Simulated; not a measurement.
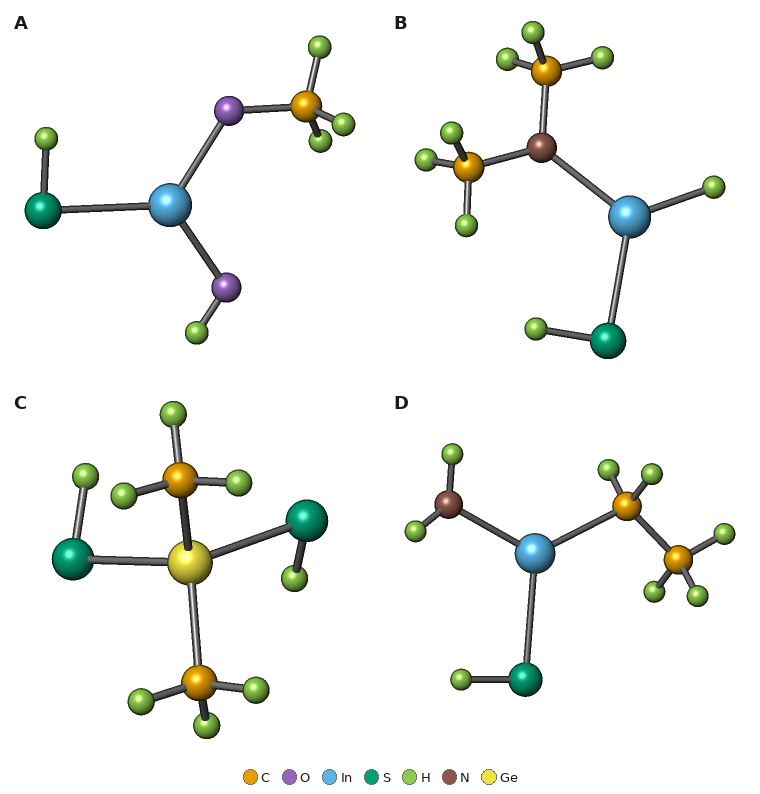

The picture comes from a calculation with the program.

```xyz
13
charge 0, multiplicity 1
C    -1.2418    0.6758   -1.0153
N    -0.2153    0.1187   -0.1742
C     0.2158    1.0289    0.8494
In    0.5022   -1.7392   -0.4489
S     2.2013   -2.4373    1.0723
H    -0.8988    1.5883   -1.5275
H    -1.5524   -0.0355   -1.7849
H    -2.1382    0.9503   -0.4376
H    -0.6134    1.3191    1.5133
H     0.6265    1.9576    0.4231
H     0.9941    0.5858    1.4748
H    -0.0892   -2.7305   -1.7017
H     2.2092   -1.2820    1.7573
```

### Which panel shows the molecule in this file?

B. The file holds C2H8InNS, `C[N](C)[InH][SH]`.

Run times: 4 timed runs behind this took 4.9 to 70 s of wall time each, on one NVIDIA H100 GPU, with 2 threads of AMD EPYC 7R13. Shared hosts and GPUs; development build.
